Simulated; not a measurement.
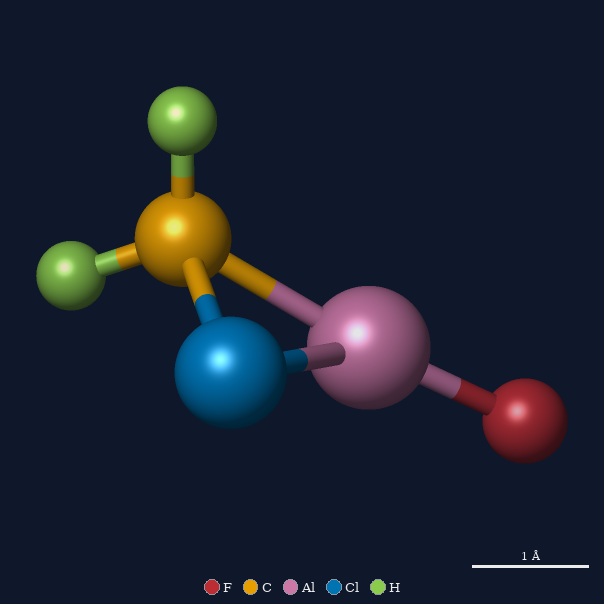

Ball-and-stick drawing of a structure. Every bond is drawn as one stick, whatever its order.

Charge +1, singlet. Computed geometry: PBE0-D4/def2-TZVP optimisation. No frequency run is at hand to confirm it as a minimum.

Count the atoms of each element.

CH2AlClF(+), 6 atoms: 1 carbon, 2 hydrogen, 1 aluminium, 1 chlorine and 1 fluorine.

How many sets of symmetry-equivalent atoms are there?

5: 1 F, 1 C, 1 Al, 1 Cl, 2 H.

How many bonds of each kind are drawn?

2 C–H, 1 C–Al, 1 Al–Cl, 1 Al–F, 1 C–Cl. Sticks follow a distance rule.

Cost: the PBE0-D4/def2-TZVP run behind this (6 atoms in its input) took 17 s on 2 threads of Intel Xeon Platinum 8488C. The host was shared, so the time is rough. The program was a development build.
